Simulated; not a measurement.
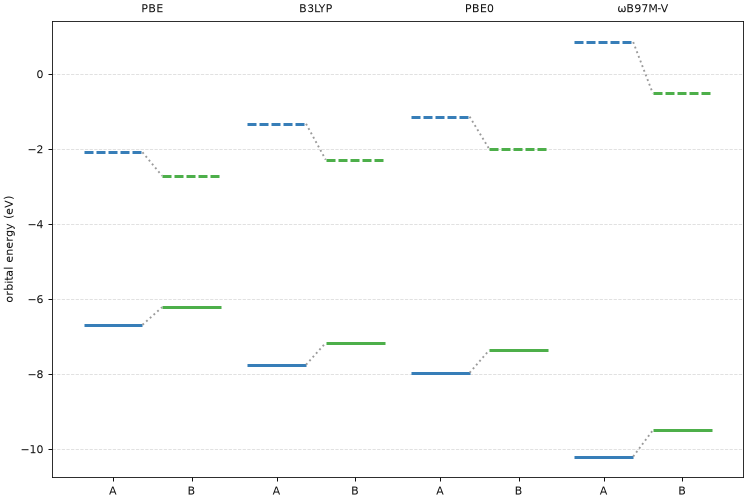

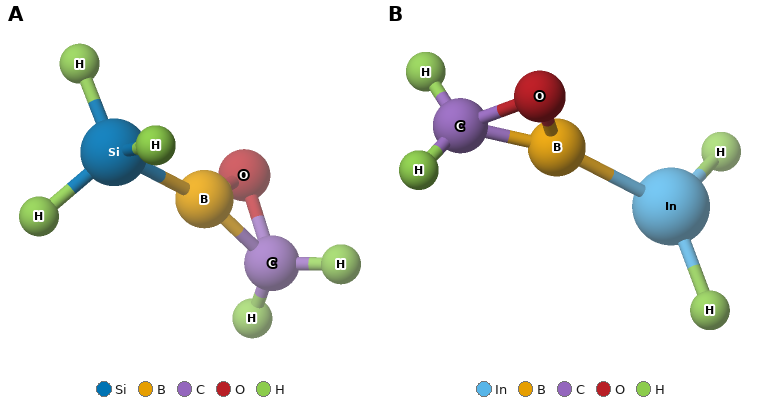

One change: A, CH₅BOSi (SMILES [SiH3]B1CO1), becomes B, CH₄BInO (SMILES [InH2][B]1CO1). SiH₃ on B is replaced by InH₂. HOMO (solid) and LUMO (dashed) computed in def2-TZVPP at PBE0-D4/def2-TZVP geometries, both minima by their frequencies, gas phase. Empty levels above zero depend strongly on the basis.

What does the change do to HOMO and LUMO?

PBE: the HOMO rises by 0.47 eV, the LUMO falls by 0.63 eV, and the separation goes from 4.60 to 3.50 eV. B3LYP: the HOMO rises by 0.58 eV, the LUMO falls by 0.96 eV, and the separation goes from 6.42 to 4.89 eV. PBE0: the HOMO rises by 0.60 eV, the LUMO falls by 0.86 eV, and the separation goes from 6.83 to 5.36 eV. ωB97M-V: the HOMO rises by 0.70 eV, the LUMO falls by 1.37 eV, and the separation goes from 11.05 to 8.98 eV.

Do the functionals agree on the effect?

They agree on the direction for both levels; the HOMO shift lies between 0.47 and 0.70 eV and the LUMO shift between −1.37 and −0.63 eV, while the separations themselves differ by up to 6.5 eV between functionals.

Caveats: core potentials past krypton; spin-orbit coupling is left out, and with In it can shift these values.
